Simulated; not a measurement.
# Atomic motion in the optical modes of TiTe₂

A single layer of TiTe₂ with a hexagonal cell, 3.5 Å from its lowest to its highest nuclei. The arrows show how the atoms move in two of the vibrations at the zone centre; half a period later all arrows turn round. Modes computed with LDA by linear response (a plane-wave cutoff of 1034 eV and 12 × 12 × 1 k-points).

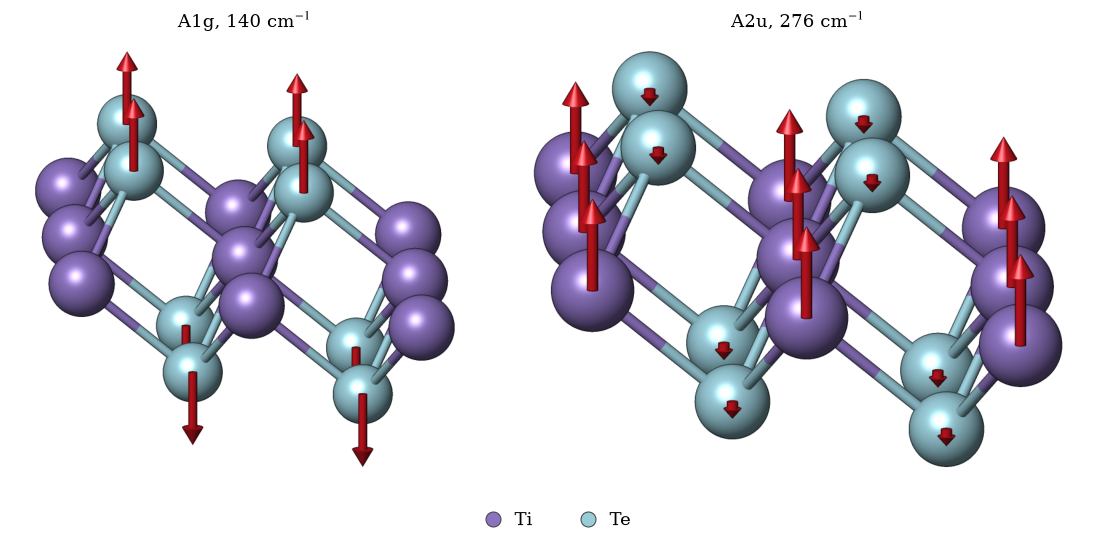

- The A1g mode at 140 cm⁻¹: the Ti atom stays at rest and the Te atoms move.
- The A2u mode at 276 cm⁻¹: Ti has 84 % of the kinetic energy.

Measured cost: 1.9 min on 16 threads of Arm Neoverse V1, shared host (DFPT phonons, LDA, TiTe2, 3 atoms, k-mesh 12×12×1, cutoff 1034 eV).
